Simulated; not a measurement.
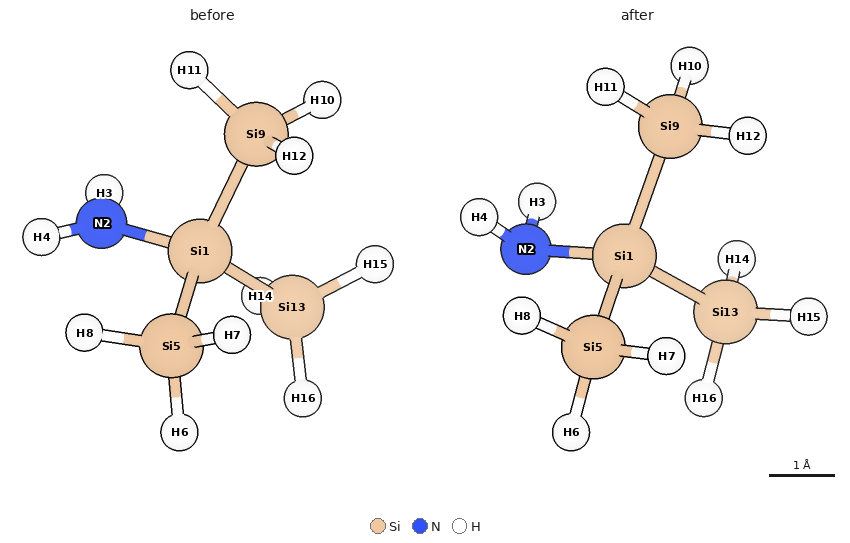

The structure of Si4NH11 before (left) and after (right) a relaxation, at one scale.

Style: ball-and-stick. Shown from a free direction.

The run prepares the start of a later molecular dynamics calculation, from a guessed geometry.

All numbers below come from RKS BLYP/STO-3G. (no spin polarisation; force threshold 0.02 eV/Å; at most 40 steps)

### Summarise the run.

Over 21 accepted moves (23 points after the start) the energy falls by 58.2 kJ/mol. The largest force component goes from 2.5 to 0.015 eV/Å. The line search rejected the trial steps at points 6, 16 of the run, counted from 0. The forces were under the threshold at step 14 (counted from 0), but the run went on from there. The largest move after the best rigid fit is that of H10, 1.09 Å. Largest moves by element: H 1.09 Å, N 0.44 Å, Si 0.23 Å. Some distances before and after: Si1–Si9 2.218 → 2.300 Å, Si1–Si13 2.218 → 2.284 Å, Si1–N2 1.820 → 1.837 Å, N2–H3 1.060 → 1.073 Å. Bond angles that change, for instance: H3–N2–H4 120.0° → 100.7°, Si1–N2–H3 120.0° → 106.8°, N2–Si1–Si9 109.5° → 114.1°. Among other motions, groups turn about Si1–Si13 by about 45°, Si1–Si9 by about 35°, Si1–Si5 by about 25°.

Limits of the set-up: STO-3G is a minimal basis, so the numbers are rough.

Time and hardware: the BLYP/STO-3G relaxation behind this (16 atoms in its input) needed 1.7 min (wall time) on one thread of Arm Neoverse V1, with a peak memory of 0.12 GiB. The command was `dft run input.yaml --threads 1 --pin off --max-ram 2048MiB --backend cpu --events-out ev --progress --plain --runs-dir out`. The host was shared, so the time is rough. The program was a development build.
